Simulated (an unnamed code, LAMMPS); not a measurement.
# A ladder of settings on glassy 53P2O5-24SrO-24Li2O (mol %) (83 atoms), part 3 of 4

One fixed geometry of glassy 53P2O5-24SrO-24Li2O (mol %) (83 atoms) is solved on a ladder of settings. A setting counts as converged where the r.m.s. difference of forces stays under 1 % of the r.m.s. force.

unnamed code; Kohn-Sham DFT, PBE, PAW (set soft_2), plane waves.

The cell: 18 P, 4 Sr, 8 Li and 53 O. The quench rate of 20 K/ps is orders of magnitude faster than experiment. The network of bonds at the start is that of the classical potential that made the cell. Only the Γ point is sampled in the main run, in a cell whose shortest periodic width is 10 Å.

So far. Step 7 (K-mesh 2×2×2): Forces differ from the reference by 5.5 meV/Å r.m.s., 0.50 % of their size, within a tolerance of 1 %; the energy by -0.64 meV/atom. It took 2 min and 9 cycles; the reference's time can't be set against it, since the two runs asked for unlike analyses. Step 8 (Accuracy high): Forces differ from the reference by 0.014 meV/Å r.m.s., 0.0013 % of their size, well within a tolerance of 1 %.

## Step 9: Functional HSE06

HSE06 mixes in a quarter of exact exchange at short range, which counters self-interaction, at a higher cost.

This step: Kohn-Sham DFT, HSE06, PAW (set soft_2), plane waves (unnamed code).

input.yaml reads:

```yaml
crystal:
  lattice:
    - [10.40597, 0.0, 0.0]
    - [0.0, 10.40597, 0.0]
    - [0.0, 0.0, 10.40597]
  atoms:
    [... the 83 atom lines of step 3 ...]
kpoints:
  mp_grid: { grid: [1, 1, 1] }
hamiltonian:
  xc: hse06
scf:
  occupations: { method: fixed }
output:
  forces: true
  stress: true
  populations: true
  dos:
    method: { smearing: { sigma: 0.08 } }
    de: 0.1
    projected: { site_lists: { Li: [Li], O: [O], P: [P], Sr: [Sr] } }
  eigenvalues: true
```

Run with:

```sh
> dft run input.yaml --threads 4 --pin off --max-ram 8192MiB --backend cpu --events-out ev --progress --plain --runs-dir out
```

Numbers of over 12 decimals in the logs are rounded to 6 here.

Log:

```text
Warning: output.stress: scf.convergence.dr2_threshold = 1e-7 eV (the SCF's general default) is looser than the 1.6e-9 eV advised for a printed stress (1e-10 eV for each atom of the cell: 83, of which 16 are counted). What an SCF threshold leaves in a stress goes as its square root, and in the free energy as the threshold itself, and one threshold admits the most on a small cell: [...]
Warning: output.stress: scf.exx.energy_threshold = 1e-6 eV is looser than the 1.6e-7 eV advised for a stress under a hybrid functional (1e-8 eV for each atom of the cell: 83, of which 16 are counted). Every SCF of the exchange loop can meet its threshold on dr2 while the loop round them stops early: [...]
exact exchange: scf.exx.singularity resolves to wigner_seitz, which cuts the screened interaction at the faces of the exchange supercell's Wigner-Seitz cell, so that each pair interacts once, at the shortest of its separations (the periodic images that this leaves out come, [...]
[...]
davidson cushion auto → on  (no smearing: the cushion is to keep the highest requested band from converging to the state above it; pin scf.eigensolver.cushion to override)
Crystal: 83 atoms, lattice volume = 1126.802 Å³
Basis set: ecut = 420 eV, 22119 PW (Γ), exchange–correlation on 144×144×144 points (8 copies of the dense FFT grid, shifted against one another)
Bands: 319, of which v1, the nominal top of the filled ones, is band 236 counted from 1 (235 counted from 0)
Symmetry: 1 space group operations
[...]
k-points: 1
[...]
SCF iter   1: F=—  HF=-59537.975444 eV  |F-HF|=—  |Δ(HF+E_count)|=         —  Δρ=3.63e-3  dr2=1.91e-1  ethr=1.77e-3  ⟨swp⟩=10.0  Hψ=1841  notcnv=0
[...]
SCF iter   4: F=—  HF=-59537.955070 eV  |F-HF|=—  |Δ(HF+E_count)|=   3.13e-3  Δρ=4.54e-4  dr2=1.56e-3  ethr=1.21e-6  ⟨swp⟩=4.0  Hψ=840  notcnv=0
SCF iter   5: F=-59537.955383 eV  HF=-59537.955310 eV  |F-HF|=7.29e-5  |Δ(HF+E_count)|=   2.40e-4  Δρ=1.37e-4  dr2=9.75e-5  ethr=3.31e-7  ⟨swp⟩=4.0  Hψ=839  notcnv=0
SCF 1 stopped early in 5 iterations: F = -59537.955383 eV  dr2 = 9.75e-5
[...]
Exchange kernel: α = 0.2500, screened, ω = 0.2079 Å⁻¹, Wigner–Seitz truncation, v(0) = 924.4863 eV·Å³, q-mesh 1×1×1, nearest image of the exchange supercell L = 10.41 Å, pair-density grid 54×54×54, without the augmentation charges, whose exchange is taken in its separable form (sized by the pseudopotential files, [...]
Frozen-core exchange: fock
SCF iter   1: F=—  HF=-59551.320547 eV  |F-HF|=—  |Δ(HF+E_count)|=         —  Δρ=7.65e-3  dr2=6.29e-1  ethr=2.07e-7  ⟨swp⟩=11.0  Hψ=2060  notcnv=0
[...]
SCF iter   6: F=—  HF=-59551.255023 eV  |F-HF|=—  |Δ(HF+E_count)|=   4.73e-4  Δρ=1.63e-4  dr2=3.47e-4  ethr=2.07e-7  ⟨swp⟩=4.0  Hψ=997  notcnv=0
SCF iter   7: F=-59551.254935 eV  HF=-59551.254940 eV  |F-HF|=4.22e-6  |Δ(HF+E_count)|=   8.36e-5  Δρ=3.04e-5  dr2=8.28e-6  ethr=5.97e-8  ⟨swp⟩=3.0  Hψ=830  notcnv=0
SCF 2 stopped early in 7 iterations: F = -59551.254935 eV  dr2 = 8.28e-6
  Residual-converged pass: ⟨swp⟩=4.0  Hψ=1012  notcnv=0  max |occ|·‖R‖ = 5.8e-6 eV (tolerance 6.7e-6 eV)  dr2=8.35e-6  dr2_onsite=4.19e-7  max |Δocc| = 0.0e0
[...]
hybrid outer 1: dexx = +1.827e-1 eV, tail = 1.66e-4 eV
[...]
Frozen-core exchange: fock
SCF iter   1: F=—  HF=-59551.252853 eV  |F-HF|=—  |Δ(HF+E_count)|=         —  Δρ=3.79e-5  dr2=8.03e-6  ethr=1.76e-7  ⟨swp⟩=8.0  Hψ=946  notcnv=0
[...]
SCF iter   5: F=-59551.252854 eV  HF=-59551.252854 eV  |F-HF|=2.02e-9  |Δ(HF+E_count)|=   1.10e-8  Δρ=6.10e-7  dr2=5.45e-9  ethr=8.13e-12 (applied; sched 3.78e-12)  ⟨swp⟩=3.0  Hψ=823  notcnv=0
SCF 3 converged in 5 iterations: F = -59551.252854 eV  dr2 = 5.45e-9
[...]
hybrid outer 2: dexx = +2.422e-6 eV, tail = 3.67e-8 eV, Δε = 1.09e-3 eV (about 1.65e-5 eV left of the loop's levels), ΔF = 8.74e-3 eV/Å (tail 6.38e-4)
hybrid SCF converged: 2 outer / 12 inner (+5 warm-up), last move |dexx| = 2.42e-6 eV, tail = 3.67e-8 eV
Stability not checked: this state was not tested for a lower state beside it, because the functional holds exact exchange (a hybrid, or Hartree-Fock), whose exchange loop this test does not read (fock_operator; see scf.lower_state_search)
Free energy (F): -59551.252854 eV
Frozen-core exchange: fock
[...]
Internal energy: -59551.252854 eV  (E = F + TS)
E sigma→0 (E₀):  -59551.252854 eV
Fermi energy:    3.136907 eV
[...]
Σ components = -59551.252854   (vs F -59551.252854, Δ=-7.28e-12)
--- Forces (eV/Å), atoms counted from 1 ---
  atom   1  P     -0.37410686    -0.47033623    -1.32028389
  atom   2  P      2.21044048    -0.82231685    -0.14300449
  atom   3  P      1.52651504     1.18799038    -2.39926301
  atom   4  P      2.27522721    -2.18926311     1.83656954
[...]
atom  83  O      1.14926168    -1.19987310    -1.64424705
  max |Σ_I F_I| component: 3.65e-4 eV/Å
--- Stress (GPa, compression-positive) ---
       -2.637483      -0.013753       0.049665
       -0.013751      -1.595388       0.856522
        0.049661       0.856525      -3.851235
  P = ⅓ Tr σ = -2.6947 GPa (-26.947 kbar)
--- Band table (eV) ---
[...]
--- Löwdin populations: 83 sites ---
  site symbol       q [e]
     0      P      2.7017
     1      P      2.7028
     2      P      2.7380
[...]
82      O      6.7527
  spilling = 0.016759 (of n_electrons = 472.000000)
```

Elapsed: 3.4 min, on 4 threads of Arm Neoverse V2, shared host; peak memory 3.2 GiB; 13 min of CPU time.

The program notes that the exchange threshold is loose for the stress and the SCF threshold is loose for the stress.

Forces differ from the reference by 337 meV/Å r.m.s., 31 % of their size; the pressure by -5.2 GPa and the gap by +1.8 eV. It took 3.4 min and 17 cycles; the reference's time can't be set against it, since the two runs asked for unlike analyses.

Read from the output:

| Quantity | Value |
| --- | --- |
| free energy | -59551.2529 eV |
| free energy per atom | -717.4850 eV/atom |
| SCF cycles | 17 |
| pressure | -2.695 GPa |
| r.m.s. force component | 1.079 eV/Å |
| longest force | 4.729 eV/Å |
| Fermi energy | 3.137 eV |
| gap (highest filled to lowest empty level) | 4.192 eV |
| spilling of the projection | 0.01676 |

Length of the force by element and coordination:

```
element  coordination  atoms  mean length of the force (eV/Å)  spread  least   most
     Li           all      8                             1.04   0.294  0.712   1.60
     Li             3      3                             1.25   0.269  0.946   1.60
     Li             4      5                            0.917   0.233  0.712   1.33
      O           all     53                             1.35   0.669  0.180   3.25
      O             1      3                             1.03   0.313  0.692   1.45
      O             2     32                             1.54   0.695  0.573   3.25
      O             3     14                            0.975   0.416  0.180   1.60
      O             4      4                             1.37   0.735  0.321   2.32
      P           all     18                             2.77   0.956  0.931   4.73
      P             4     17                             2.88   0.870   1.19   4.73
      P             5      1                            0.931       0  0.931  0.931
     Sr           all      4                             1.13   0.336  0.648   1.56
     Sr             5      2                            0.836   0.188  0.648   1.02
     Sr             6      1                             1.56       0   1.56   1.56
     Sr             7      1                             1.27       0   1.27   1.27
```

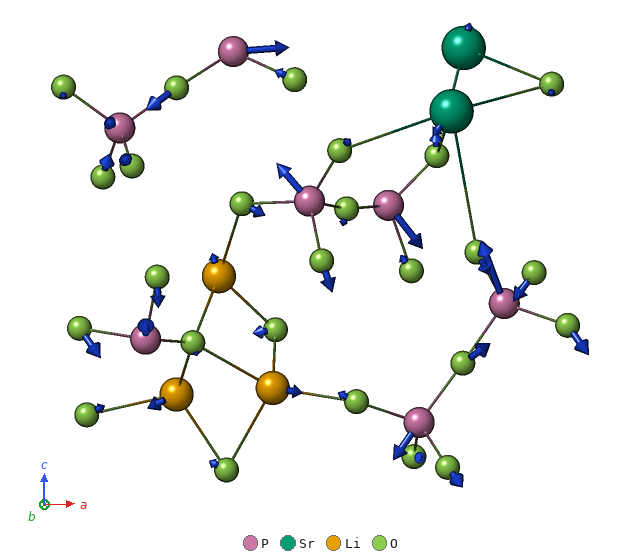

Forces as arrows; the longest in the cell is 4.73 eV/Å. Drawn is a slice 4 Å thick, seen along the normal of the ac plane.

Löwdin charges by element and coordination (they lack the spilled electrons, 0.095 e an atom on average):

```
element  coordination  atoms  mean charge (e)  spread   least    most
     Li           all      8            0.768  0.0093   0.755   0.782
     Li             3      3            0.769  0.0108   0.755   0.782
     Li             4      5            0.767  0.0082   0.757   0.781
      O           all     53           -0.879   0.095   -1.02  -0.740
      O             1      3           -0.907  0.0196  -0.935  -0.893
      O             2     32           -0.825  0.0798  -0.972  -0.740
      O             3     14           -0.963  0.0332   -1.02   -0.91
      O             4      4            -1.00    0.03   -1.02  -0.949
      P           all     18             2.29  0.0378    2.22    2.37
      P             4     17             2.29  0.0387    2.22    2.37
      P             5      1             2.30       0    2.30    2.30
     Sr           all      4             1.80  0.0081    1.79    1.81
     Sr             5      2             1.79  0.0021    1.79    1.80
     Sr             6      1             1.81       0    1.81    1.81
     Sr             7      1             1.79       0    1.79    1.79
```

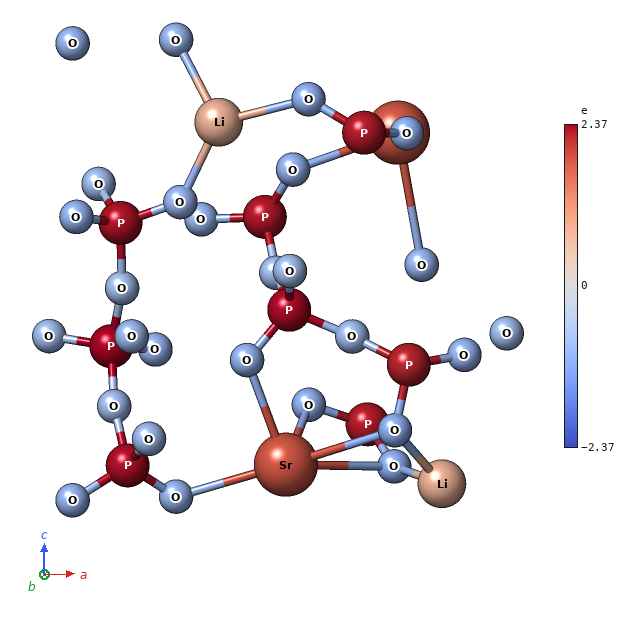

Atoms coloured by Löwdin charge. Drawn is a slice 5 Å thick, seen along the normal of the ac plane. Bonds to atoms that aren't drawn are left out.

States in the cell by windows of 1 eV, zero at the Fermi level; the larger projections on atomic orbitals stand beside the total:

```
from (eV)  to (eV)  total   O p  P p  O s  Sr p
      -18      -17   17.7   0.3  0.0  0.2  17.1
      -17      -16    6.3   0.2  0.0  0.1   5.9
      -16      -15    4.0   2.3  0.4  0.5   0.0
      -15      -14    4.0   2.4  0.5  0.5   0.0
      -14      -13    6.0   3.8  1.0  0.6   0.0
      -13      -12   10.4   6.7  2.0  0.7   0.0
      -12      -11    9.9   6.8  2.4  0.3   0.0
      -11      -10    3.7   2.6  0.9  0.1   0.0
      -10       -9    2.0   1.4  0.2  0.3   0.0
       -9       -8    8.1   5.8  0.9  0.9   0.0
       -8       -7   29.6  22.4  2.7  2.9   0.1
       -7       -6   39.8  32.3  3.0  2.8   0.1
       -6       -5   32.8  28.3  1.7  1.5   0.0
       -5       -4   43.9  39.6  1.6  1.1   0.1
       -4       -3   41.0  37.7  1.3  0.6   0.1
       -3       -2   41.2  38.8  1.0  0.3   0.0
       -2       -1   34.3  32.9  0.5  0.1   0.0
       -1        0    6.6   6.4  0.1  0.0   0.0
        0        1    0.7   0.7  0.0  0.0   0.0
        1        4    0.0   0.0  0.0  0.0   0.0
        4        5    4.0   0.4  0.6  0.8   0.0
```

The curve was stored every 0.100 eV, coarse against its broadening of 0.08 eV, so these counts are rough.

With fixed occupations the program's Fermi level is the highest filled level; weight inside the gap is the broadening of levels at its edges.

Between -26 and -18 eV lie 104 more states.

The stored curve holds about 446 of the 472 electrons; the rest, give or take the few that broadening carries across the Fermi level, lie in deeper levels below its range.

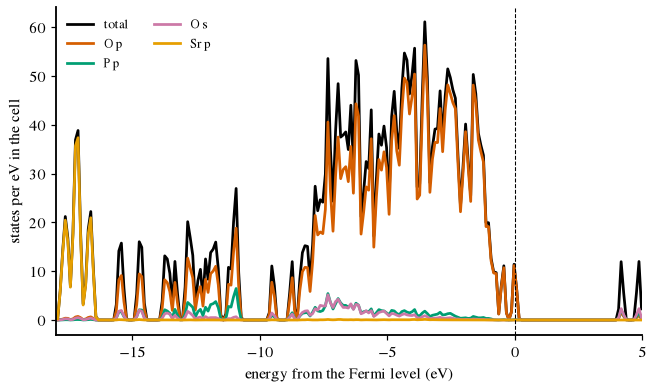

Total and projected density of states, with the broadening of the input.

The levels nearest the highest filled one (over half full), pooled over k-points and spins:

```
level less the highest filled one (eV)  occupation
                                 -1.19           2
                                 -1.05           2
                                -0.966           2
                                -0.772           2
                                -0.458           2
                                     0           2
                                  4.19           0
                                  4.86           0
                                  5.61           0
                                  5.88           0
                                  5.93           0
                                  6.13           0
```

## Step 10: With crystal.symmetry.detect = false

Changed here: crystal.symmetry.detect = false.

This step: Kohn-Sham DFT, PBE, PAW (set soft_2), plane waves (unnamed code).

Changes to input.yaml since step 9:

```diff
@@ -7,2 +7,3 @@
     [... the 83 atom lines of step 3 ...]
+  symmetry: { detect: false }
 kpoints:
@@ -10,3 +11,3 @@
 hamiltonian:
-  xc: hse06
+  xc: pbe
 scf:
@@ -18,3 +19,3 @@
   dos:
-    method: { smearing: { sigma: 0.08 } }
+    method: { smearing: { sigma: 0.1 } }
     de: 0.1
```

Log:

```text
[...]
Crystal: 83 atoms, lattice volume = 1126.802 Å³
Basis set: ecut = 420 eV, 22119 PW (Γ), exchange–correlation on 144×144×144 points (8 copies of the dense FFT grid, shifted against one another)
Bands: 319, of which v1, the nominal top of the filled ones, is band 236 counted from 1 (235 counted from 0)
Symmetry: 1 space group operations
k-points: 1
[...]
SCF iter   1: F=—  HF=-59537.885470 eV  |F-HF|=—  |Δ(HF+E_count)|=         —  Δρ=3.53e-3  dr2=1.84e-1  ethr=1.77e-3  ⟨swp⟩=7.0  Hψ=1304  notcnv=0  defer=81
[...]
SCF iter   9: F=-59537.853091 eV  HF=-59537.853091 eV  |F-HF|=4.41e-8  |Δ(HF+E_count)|=   3.04e-7  Δρ=2.35e-6  dr2=6.09e-8  ethr=2.12e-11  ⟨swp⟩=24.0  Hψ=3168  notcnv=0
SCF 1 converged in 9 iterations: F = -59537.853091 eV  dr2 = 6.09e-8
[...]
SCF converged after 9 iterations
Free energy (F): -59537.853091 eV
[...]
Internal energy: -59537.853091 eV  (E = F + TS)
E sigma→0 (E₀):  -59537.853091 eV
Fermi energy:    4.333774 eV
[...]
--- Forces (eV/Å), atoms counted from 1 ---
  atom   1  P     -0.32852713    -0.49616887    -1.24420235
  atom   2  P      2.08824060    -0.71148901    -0.12265927
  atom   3  P      1.51640473     1.12188320    -2.18332496
  atom   4  P      2.18059533    -1.97697349     1.71472686
  atom   5  P      3.13621125    -0.21902256     0.25376568
  atom   6  P     -0.37791213     0.95848474     0.15690384
  atom   7  P      2.39920001    -1.61484674     0.53918289
  atom   8  P     -2.40819406     0.31590473     2.73554111
  atom   9  P     -1.07931711    -0.32345165     1.22153717
  atom  10  P     -3.11651335    -0.69210294     0.36948672
  atom  11  P      0.09613836    -0.78118986    -0.38697020
  atom  12  P     -1.68297609    -1.16544048     3.93627158
  atom  13  P      0.35852100    -1.67860601    -2.04615669
  atom  14  P     -1.12841152    -1.93532200    -0.90203521
[...]
atom  82  O      1.92650918     1.11502682     1.08341892
  atom  83  O      1.03062891    -1.17799776    -1.67895867
  max |Σ_I F_I| component: 1.27e-4 eV/Å
--- Stress (GPa, compression-positive) ---
        2.581828       0.020977       0.026727
        0.020979       3.462443       0.787744
        0.026723       0.787747       1.390316
  P = ⅓ Tr σ = 2.4782 GPa (24.782 kbar)
--- Band table (eV) ---
[...]
--- Löwdin populations: 83 sites ---
  site symbol       q [e]
     0      P      2.7705
     1      P      2.7716
     2      P      2.8094
[...]
82      O      6.7256
  spilling = 0.016895 (of n_electrons = 472.000000)
```

It took 15 s on 4 threads; peak memory 1.3 GiB.

Forces differ from the reference by 0.001 meV/Å r.m.s., 1.0e-4 % of their size.

## Step 11: The ladder side by side

Differences are against the plane-wave reference (Kohn-Sham DFT, PBE, PAW (set soft_2), plane waves), whose r.m.s. force component is 1.10 eV/Å. Energies are set beside the reference only for runs with its functional, potentials and electron count. The program adds a Pulay correction for the finite basis to its stress, so pressure follows the cutoff otherwise than in a code without one. Times are for 4 threads of Arm Neoverse V2, shared host. The reference's time includes grids, which some other runs skip.

```
                                 run  Δ force, r.m.s. (meV/Å)  share of r.m.s. force (%)  Δ energy (meV/atom)  Δ pressure (GPa)  Δ gap (eV)  cycles     time  host memory (GiB)
                           reference                        -                          -                    -                 -           -       9     15 s                1.3
                       cutoff 350 eV                     6.58                      0.596                 53.4           -0.0907      -0.005      10     11 s                1.1
norm-conserving potentials (1240 eV)                     11.2                       1.02                    -            0.0073     -0.0177      13     59 s                4.6
                   dispersion D3(BJ)                     9.68                      0.878                    -             -1.82           0       9     14 s                1.3
                        k-mesh 2×2×2                     5.49                      0.497               -0.641            0.0028      6.0e-4       9    2 min                6.6
                       accuracy high                    0.014                     0.0013                    0                 0     -1.0e-4      12     17 s                1.4
                    functional HSE06                      337                       30.6                    -             -5.17        1.80      17  3.4 min                3.2
     crystal.symmetry.detect = false                    0.001                     1.0e-4                    -                 0           0       9     15 s                1.3
```

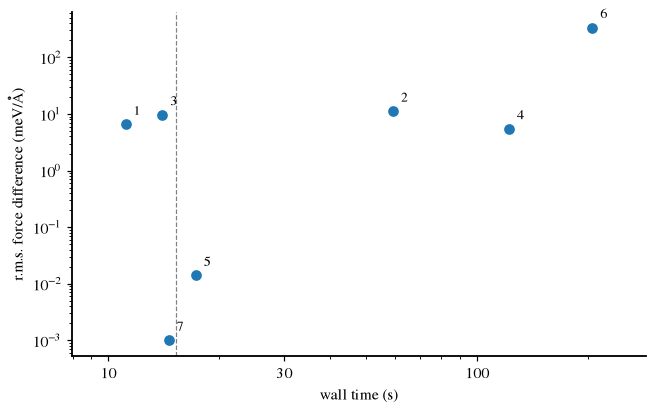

Force difference from the reference against wall time; the dashed line marks the reference's time. Points: 1 cutoff 350 eV; 2 norm-conserving potentials (1240 eV); 3 dispersion D3(BJ); 4 k-mesh 2×2×2; 5 accuracy high; 6 functional HSE06; 7 crystal.symmetry.detect = false.

(Part 3 of 4 ends here.)

[Logs are printed without paths, hosts, clocks, repeated set-up lines and the standing remarks that a program may print on its own settings, such as how far it seeks lower states.]

[Hosts, paths, dates, database ids (printed as entryN), source tags and the programs' standing remarks are cut or masked in the printed files.]
